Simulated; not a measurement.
# RbVCl3: magnetic states

Aim, for RbVCl3: find which magnetic order is lowest.

Method: DFT PBE, scalar-relativistic, plane waves, PAW for the base; runs at other levels say so in their headings and inputs.

### Step 1. The starting structure

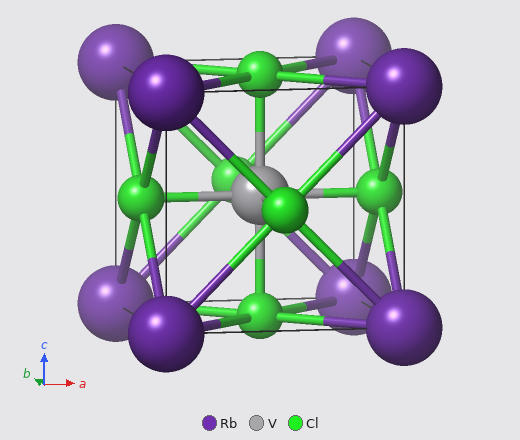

The starting structure, seen slightly off an axis (rubidium purple, vanadium grey, chlorine green). Atoms on the faces are drawn again on the opposite ones.

Structure file:

```
Rb V Cl
1.0
     5.02515    0.00000    0.00000
     0.00000    5.02515    0.00000
     0.00000    0.00000    5.02515
Rb V Cl
1 1 3
Direct
  0.00000 0.00000 0.00000
  0.50000 0.50000 0.50000
  0.50000 0.50000 0.00000
  0.50000 0.00000 0.50000
  0.00000 0.50000 0.50000
```

It is the result of an earlier relaxation at this level (volume 25.38 Å³/atom; gap on the mesh: 0.33 eV, site moments up to 2.5 μB).

This is a hypothetical structure, made by putting the elements on a prototype's sites.

### Step 2. Magnetic start with U = 7 eV: ferromagnetic

Contents of input.yaml:

```yaml
crystal:
  lattice:
    - [5.0251470771, 0.0, 0.0]
    - [0.0, 5.0251470771, 0.0]
    - [0.0, 0.0, 5.0251470771]
  atoms:
    - { symbol: Rb, position: [0.0, 0.0, 0.0] }
    - { symbol: V, position: [0.5, 0.5, 0.5], spin: 3.0 }
    - { symbol: Cl, position: [0.5, 0.5, 0.0] }
    - { symbol: Cl, position: [0.5, 0.0, 0.5] }
    - { symbol: Cl, position: [0.0, 0.5, 0.5] }
basis:
  ecutwfc: 420
kpoints:
  mp_grid: { grid: [8, 8, 8] }
hamiltonian:
  xc: pbe
  hubbard: { sites: [{ species: V, l: d, u_eff: 7.0 }] }
scf:
  occupations: { method: gaussian, width: 0.05 }
output:
  forces: true
  stress: true
  eigenvalues: true
  populations: true
magnetization:
  spin_polarized: true
```

Run with:

```bash
$ dft run input.yaml --threads 1 --pin off --max-ram 2560MiB --backend cpu --events-out ev --progress --plain --runs-dir out
```

Log:

```text
Warning: RAYON_NUM_THREADS=1 ignored (pool sized by the plan → 1); use --threads N
Rb: projections on atomic orbitals take those of the free atom [Ar 3d10] 4s2 4p6 5s1, of charge +0.00 (hamiltonian.pseudopotentials.projection_atoms); the dataset's partial waves leave at most 2.5e-6 of an orbital's norm unspanned inside its sphere
V: projections on atomic orbitals take those of the free atom [Ne] 3s2 3p6 3d3 4s2, of charge +0.00 (hamiltonian.pseudopotentials.projection_atoms); the dataset's partial waves leave at most 5.8e-7 of an orbital's norm unspanned inside its sphere
Cl: projections on atomic orbitals take those of the free atom [Ne] 3s2 3p5, of charge +0.00 (hamiltonian.pseudopotentials.projection_atoms); the dataset's partial waves leave at most 2.1e-7 of an orbital's norm unspanned inside its sphere
Engine: dft, aarch64-unknown-linux-gnu
Pseudopotentials: kind: paw
Pseudopotential: Rb, paw, valence charge 9, recommended cutoff 420 eV (normal), Rb.paw
Pseudopotential: V, paw, valence charge 13, recommended cutoff 420 eV (normal), V.paw
Pseudopotential: Cl, paw, valence charge 7, recommended cutoff 420 eV (normal), Cl.paw
Functional definition: PBE
  parameter kappa = 0.804
  parameter beta = 0.06672455060314922
  exchange = pbe_x(kappa = kappa, mu = beta*pi^2/3)
  correlation = pbe_c(beta = beta)
Crystal: 5 atoms, lattice volume = 126.896 Å³
Basis set: ecut = 420 eV, 2517 PW (Γ), exchange–correlation on 72×72×72 points (8 copies of the dense FFT grid, shifted against one another)
Bands: 28, of which v1, the nominal top of the filled ones, is band 22 counted from 1 (21 counted from 0)
Symmetry: 48 space group operations
Space group: Pm-3m (ITA 221), of the structure as read, at distance tolerance 5.0e-5 Å
Magnetic group: BNS 221.92 (UNI 1594), of the structure as read, at distance tolerance 5.0e-5 Å
k-points: 35 of 512
Non-local potential: Rb, projectors of the file, l = 0: 3, l = 1: 2, l = 2: 2
Non-local potential: V, projectors of the file, l = 0: 3, l = 1: 2, l = 2: 3, l = 3: 1
Non-local potential: Cl, projectors of the file, l = 0: 2, l = 1: 2, l = 2: 2
PAW form: soft (Blöchl's): semilocal exchange-correlation on the pseudo side does not see the compensation charge
PAW one-centre angular grid: Rb, 110 points (default); XC on 64 Gauss nodes
PAW one-centre angular grid: V, 590 points (default); XC on 64 Gauss nodes
PAW one-centre angular grid: Cl, 110 points (default); XC on 64 Gauss nodes
Initial density: superposition of atomic densities (chi_scale 0.1, normalization cell, long waves kept (reshape's long-wave potential 0.00 eV rms))
Starting moments: Σ|m| = 3 μB on 1 of 5 sites
Initial wavefunctions: pseudopotential atomic-orbital guess
Functional: x = pbe(κ = 0.804, μ = 0.2195149727645171), c = pbe(β = 0.06672455060314922)
SCF iter   1: F=—  HF=-9424.496253 eV  |F-HF|=—  |Δ(HF+E_count)|=         —  Δρ=1.00e-1 (↑1.00e-1 ↓3.47e-2)  dr2=3.04e1  dr2_m=1.56e0  M=3.823 μB ∫|m|=4.681 μB  β_m=1.00  ethr=3.10e-3  ⟨swp⟩=7.2  Hψ=8956  notcnv=0
preconditioner: auto → Kerker (q_TF=auto, 2.278 Å⁻¹)  [metal: Δε(μ)=0.020 eV  Ē_g=10.577 eV  σ=0.050 eV  W_gap=0.23  n_scr=26 (ndim 8)  ℏωp=18.9 eV  f_vac=0.000  D(μ)=4.15/eV (n_scr^D=26)]
spin=Collinear: Kerker preconditioning applied to the charge; magnetization (m = ρ↑ − ρ↓) channel mixes plain (no charge-response kernel on spin).
SCF iter   2: F=—  HF=-9421.094950 eV  |F-HF|=—  |Δ(HF+E_count)|=    3.40e0  Δρ=2.85e-2 (↑2.77e-2 ↓2.85e-2)  dr2=1.70e0  dr2_m=6.25e-1  M=3.000 μB ∫|m|=3.729 μB  β_m=0.30  ethr=3.10e-3  ⟨swp⟩=3.5  Hψ=4907  notcnv=0  defer=101
SCF iter   3: F=—  HF=-9421.855609 eV  |F-HF|=—  |Δ(HF+E_count)|=   7.61e-1  Δρ=2.84e-2 (↑2.84e-2 ↓2.01e-2)  dr2=7.01e-1  dr2_m=5.38e-1  M=3.000 μB ∫|m|=3.487 μB  β_m=0.30  ethr=3.10e-3  ⟨swp⟩=2.7  Hψ=2527  notcnv=0  defer=110
SCF iter   4: F=—  HF=-9422.471956 eV  |F-HF|=—  |Δ(HF+E_count)|=   6.16e-1  Δρ=1.69e-2 (↑1.69e-2 ↓1.59e-2)  dr2=1.26e-1  dr2_m=2.96e-1  M=3.000 μB ∫|m|=3.340 μB  β_m=0.30  ethr=1.63e-3  ⟨swp⟩=3.4  Hψ=4240  notcnv=0  defer=116
SCF iter   5: F=—  HF=-9422.978766 eV  |F-HF|=—  |Δ(HF+E_count)|=   5.07e-1  Δρ=1.43e-2 (↑1.43e-2 ↓1.15e-2)  dr2=1.03e-1  dr2_m=1.83e-1  M=3.000 μB ∫|m|=3.264 μB  β_m=0.30  ethr=2.92e-4  ⟨swp⟩=3.1  Hψ=2764  notcnv=0  defer=118
SCF iter   6: F=—  HF=-9423.245862 eV  |F-HF|=—  |Δ(HF+E_count)|=   2.67e-1  Δρ=9.40e-3 (↑8.48e-3 ↓9.40e-3)  dr2=1.81e-2  dr2_m=9.05e-2  M=3.000 μB ∫|m|=3.233 μB  β_m=0.30  ethr=2.41e-4  ⟨swp⟩=4.4  Hψ=4300  notcnv=0  defer=111
SCF iter   7: F=—  HF=-9423.408379 eV  |F-HF|=—  |Δ(HF+E_count)|=   1.63e-1  Δρ=7.15e-3 (↑5.88e-3 ↓7.15e-3)  dr2=6.51e-3  dr2_m=4.86e-2  M=3.000 μB ∫|m|=3.198 μB  β_m=0.30  ethr=4.20e-5  ⟨swp⟩=3.1  Hψ=4007  notcnv=0  defer=105
Mixer restart at iter 7: flushing history
spin-set hold released at iteration 7 (site moments contracting): the magnetisation degrees of freedom join the quasi-Newton model from the next iteration; the mixer history was flushed
SCF iter   8: F=—  HF=-9423.501620 eV  |F-HF|=—  |Δ(HF+E_count)|=   9.32e-2  Δρ=5.17e-3 (↑5.01e-3 ↓5.17e-3)  dr2=5.78e-3  dr2_m=2.96e-2  M=3.000 μB ∫|m|=3.169 μB  β_m=0.65  ethr=1.51e-5  ⟨swp⟩=2.4  Hψ=2802  notcnv=0  defer=102
SCF iter   9: F=—  HF=-9423.621590 eV  |F-HF|=—  |Δ(HF+E_count)|=   1.20e-1  Δρ=9.15e-4 (↑9.15e-4 ↓4.80e-4)  dr2=3.00e-3  dr2_m=2.79e-4  M=3.000 μB ∫|m|=3.091 μB  β_m=0.66  ethr=1.34e-5  ⟨swp⟩=3.5  Hψ=4375  notcnv=0  defer=100
SCF iter  10: F=—  HF=-9423.621154 eV  |F-HF|=—  |Δ(HF+E_count)|=   4.36e-4  Δρ=3.62e-4 (↑3.62e-4 ↓2.80e-4)  dr2=1.69e-3  dr2_m=3.53e-5  M=3.000 μB ∫|m|=3.089 μB  β_m=0.83  ethr=6.98e-6  ⟨swp⟩=2.1  Hψ=3500  notcnv=0  defer=98
SCF iter  11: F=—  HF=-9423.620700 eV  |F-HF|=—  |Δ(HF+E_count)|=   4.54e-4  Δρ=1.40e-4 (↑1.40e-4 ↓1.26e-4)  dr2=3.38e-4  dr2_m=4.54e-7  M=3.000 μB ∫|m|=3.085 μB  β_m=0.91  ethr=3.92e-6  ⟨swp⟩=2.0  Hψ=2360  notcnv=0  defer=98
SCF iter  12: F=—  HF=-9423.620587 eV  |F-HF|=—  |Δ(HF+E_count)|=   1.13e-4  Δρ=6.53e-5 (↑6.53e-5 ↓5.63e-5)  dr2=3.62e-5  dr2_m=1.32e-6  M=3.000 μB ∫|m|=3.084 μB  β_m=0.96  ethr=7.86e-7  ⟨swp⟩=2.6  Hψ=3166  notcnv=0  defer=96
SCF iter  13: F=—  HF=-9423.620584 eV  |F-HF|=—  |Δ(HF+E_count)|=   2.76e-6  Δρ=2.23e-5 (↑2.23e-5 ↓1.57e-5)  dr2=2.38e-6  dr2_m=5.62e-8  M=3.000 μB ∫|m|=3.085 μB  β_m=0.98  ethr=8.42e-8  ⟨swp⟩=2.0  Hψ=2858  notcnv=0  defer=98
SCF iter  14: F=—  HF=-9423.620585 eV  |F-HF|=—  |Δ(HF+E_count)|=   5.34e-7  Δρ=5.18e-6 (↑5.18e-6 ↓4.36e-6)  dr2=1.23e-7  dr2_m=3.71e-9  M=3.000 μB ∫|m|=3.085 μB  β_m=0.99  ethr=5.53e-9  ⟨swp⟩=2.1  Hψ=2810  notcnv=0  defer=98
iter 15 met the thresholds in force, and the SCF goes on: an eigenvalue changes by 0.29 meV, over its tolerance of 0.07 meV (output.eigenvalues, Limitations)
SCF iter  15: F=-9423.620585 eV  HF=-9423.620585 eV  |F-HF|=3.34e-9  |Δ(HF+E_count)|=   8.54e-8  Δρ=1.36e-6 (↑1.36e-6 ↓1.23e-6)  dr2=1.15e-8  dr2_m=1.63e-10  M=3.000 μB ∫|m|=3.085 μB  β_m=0.99  ethr=2.33e-10  ⟨swp⟩=11.8  Hψ=9819  notcnv=0
SCF iter  16: F=-9423.620585 eV  HF=-9423.620585 eV  |F-HF|=9.70e-10  |Δ(HF+E_count)|=   6.01e-9  Δρ=3.67e-7 (↑3.67e-7 ↓2.51e-7)  dr2=5.36e-10  dr2_m=1.94e-11  M=3.000 μB ∫|m|=3.085 μB  ethr=2.68e-11  ⟨swp⟩=1.9  Hψ=5851  notcnv=0
SCF 1 converged in 16 iterations: F = -9423.620585 eV  dr2 = 5.36e-10
Symmetry: 8 space group operations
k-points: 90 of 512
Initial density: read from a saved state, or passed on in memory by an earlier SCF of this step, an earlier step, the calling program or the single point that the run made first
Starting moments: Σ|m| = 3 μB on 1 of 5 sites; this step starts from the density that it was given
Initial wavefunctions: those read from a saved state, or passed on in memory by an earlier step or the calling program
iter 1 solved again at ethr=1.25e-12 eV; its pass at ethr=2.33e-6 eV (dr2=5.35e-10 eV) is discarded
SCF iter   1: F=—  HF=-9423.620585 eV  |F-HF|=—  |Δ(HF+E_count)|=         —  Δρ=3.63e-7 (↑3.63e-7 ↓2.52e-7)  dr2=5.36e-10  dr2_m=1.89e-11  M=3.000 μB ∫|m|=3.085 μB  ethr=1.25e-12  ⟨swp⟩=1.0  Hψ=26674  notcnv=0
preconditioner: auto → Resta (q_TF=auto, 2.278 Å⁻¹)  ε∞=3.4  [insulator: Δε(μ)=4.941 eV  Ē_g=12.166 eV  σ=0.050 eV  W_gap=1.00  n_scr=26 (ndim 8)  ℏωp=18.9 eV  f_vac=0.028  D(μ)=0.00/eV (n_scr^D=0)  ε∞_Penn≈3.4]
spin=Collinear: Resta preconditioning applied to the charge; magnetization (m = ρ↑ − ρ↓) channel mixes plain (no charge-response kernel on spin).
SCF iter   2: F=—  HF=-9423.620585 eV  |F-HF|=—  |Δ(HF+E_count)|=   2.43e-8  Δρ=3.89e-6 (↑3.89e-6 ↓2.54e-6)  dr2=6.80e-8  dr2_m=1.13e-9  M=3.000 μB ∫|m|=3.085 μB  ethr=2.33e-10  ⟨swp⟩=1.0  Hψ=17942  notcnv=0
SCF iter   3: F=-9423.620585 eV  HF=-9423.620585 eV  |F-HF|=1.01e-9  |Δ(HF+E_count)|=   2.28e-8  Δρ=7.93e-7 (↑7.93e-7 ↓3.91e-7)  dr2=9.68e-10  dr2_m=6.66e-11  M=3.000 μB ∫|m|=3.085 μB  ethr=1.85e-10  ⟨swp⟩=1.0  Hψ=10874  notcnv=0
an SCF along what the orbitals of the run's state read of its open shells (or to have them read: on a GPU, or by another smearing), with 40 of the crystal's symmetry operations given up (90 k-points in place of 35), reached no lower state that the run goes on to. This is no proof of a minimum
SCF converged after 16 iterations
an eigenvalue changed by more than its tolerance at an iteration that met the thresholds in force, so the SCF went on 1 time: the last check found none over its tolerance
Magnetization: 3.0000 μB (23.0000 up, 20.0000 down)
Absolute magnetization: 3.0815 μB (∫|ρ↑−ρ↓|, with the PAW one-centre terms)
Spin contamination: 0.0060 ħ² per cell (⟨S²⟩ above its minimum at these occupations)
Per-site moments (μB) at R_I (Å): [(0.0013362022092912548, 1.465742674554332), (2.542763416063865, 1.036436584651875), (-0.0015090590349214454, 1.036436584651875), (-0.0015090590349217151, 1.036436584651875), (-0.0015090590349220914, 1.036436584651875)]
Free energy (F): -9423.620585 eV
Harris-Foulkes:  -9423.620585 eV  (|F-HF|=9.70e-10)
Internal energy: -9423.620585 eV  (E = F + TS)
E sigma→0 (E₀):  -9423.620585 eV
Fermi energy:    5.865144 eV
--- Per-component energies (eV) ---
  E_band       = -402.037286
  E_kinetic    = 1011.731862
  E_local      = -2960.182852  (includes V_loc(G=0)·N_el)
  E_nonlocal   = 219.925178
  E_hartree    = 1116.893769
  E_xc         = -581.968598
  E_vxc        = -667.574608  (∫ρ·V_xc dr)
  E_hubbard    = 1.496689  (on-site DFT+U / exact-exchange correction)
  E_vhub       = -9.050911  (the Hubbard potential's part of the band-sum identity)
  E_paw        = -5712.879936  (= ΣΔE_a)
  E_vpaw       = -230.674310  (= ΣTr[D̂ρ^β])
  E_aug_tail   = 0.000527  (compensation charges beyond the density's cutoff)
  E_ewald      = -2518.637225
  E_smearing   = -0.000000  (= −TS)
  E_closure    = 0.000000  (closes the sum)
  Σ components = -9423.620585   (vs F -9423.620585, Δ=0.00e0)
--- Forces (eV/Å), atoms counted from 1 ---
  atom   1  Rb     0.00000000    -0.00000000    -0.00000000
  atom   2  V      0.00000000     0.00000000     0.00000000
  atom   3  Cl     0.00000000    -0.00000000    -0.00000000
  atom   4  Cl    -0.00000000    -0.00000000     0.00000000
  atom   5  Cl     0.00000000    -0.00000000    -0.00000000
  max |Σ_I F_I| component: 5.76e-29 eV/Å
--- Stress (GPa, compression-positive) ---
        3.189905       0.000000       0.000000
        0.000000       3.189905       0.000000
        0.000000       0.000000       3.189905
  P = ⅓ Tr σ = 3.1899 GPa (31.899 kbar)
--- Band table (eV; the first three rows and the last of 70) ---
  k-point 0 ↑: bands = ["-59.8235", "-33.6924", "-33.6924", "-33.6924", "-20.8152", "-10.2169", "-9.3721", "-9.3721", "-4.9292", "-4.9292", "-4.9292", "0.7040", "0.7040", "0.7040", "0.9381", "0.9381", "0.9381", "2.6450", "2.6450", "2.6450", "2.9850", "2.9850", "2.9850", "8.3353", "8.3353", "8.4338", "9.3786", "10.3389"]
  k-point 1 ↑: bands = ["-59.8235", "-33.6926", "-33.6924", "-33.6924", "-20.8149", "-10.1926", "-9.3999", "-9.3712", "-4.9271", "-4.9271", "-4.9209", "0.6533", "0.6533", "0.6820", "0.9306", "0.9306", "0.9401", "2.6088", "2.6967", "2.6967", "2.7960", "3.0052", "3.0052", "8.3414", "8.3839", "8.7761", "9.5675", "10.4740"]
  k-point 2 ↑: bands = ["-59.8234", "-33.6930", "-33.6924", "-33.6924", "-20.8142", "-10.1255", "-9.4766", "-9.3690", "-4.9219", "-4.9219", "-4.9011", "0.5436", "0.5436", "0.6449", "0.9128", "0.9128", "0.9449", "2.3828", "2.5241", "2.7670", "2.7670", "3.0971", "3.0971", "8.3539", "8.4280", "9.6746", "10.1211", "10.8606"]
  k-point 34 ↓: bands = ["-57.1610", "-31.0608", "-31.0608", "-31.0608", "-20.8089", "-9.6080", "-9.6080", "-9.6080", "-4.9890", "-4.9890", "-4.9890", "-0.6845", "1.4795", "1.4795", "1.4795", "1.7700", "1.7700", "3.3948", "3.3948", "3.3948", "10.5106", "10.7055", "10.7055", "10.7055", "11.5335", "11.5335", "11.5335", "11.6599"]
Occupation matrices written to <dir>
--- Löwdin populations: 5 sites ---
  site symbol       q [e]    m [muB]
     0     Rb      8.2402     0.0046
     1      V     11.8620     2.9823
     2     Cl      7.5836    -0.0036
     3     Cl      7.5836    -0.0036
     4     Cl      7.5836    -0.0036
  spilling = 0.003419 (of n_electrons = 43.000000)
```

Wall time 2.2 min (1 thread of Arm Neoverse V1, shared host); peak memory 1.5 GiB.

This run gives -1884.7241 eV/atom at zero smearing, pressure 3.19 GPa and a gap of 4.94 eV on the mesh. Site moments in spheres: V +2.54 μB; cell moment 3.00 μB.

[end of part 1 of 4]
